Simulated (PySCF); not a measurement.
```xyz
2
charge 0, multiplicity 1
Cl    1.8153   -0.8858   -1.7218
H     1.0133   -0.3462   -0.8842
```

What structure does this define?

It has 2 atoms: 1 hydrogen and 1 chlorine (HCl). This geometry has C∞v symmetry.

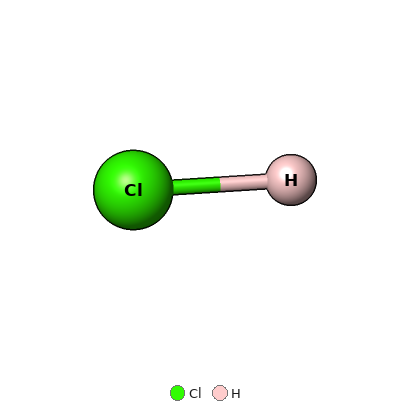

The picture comes from a calculation with PySCF.

Run time: the PBE0-D4/def2-TZVP vibrational analysis behind this (2 atoms in its input) took 2.7 s (wall time) on 4 threads of Arm Neoverse V1. The host was shared with other jobs.
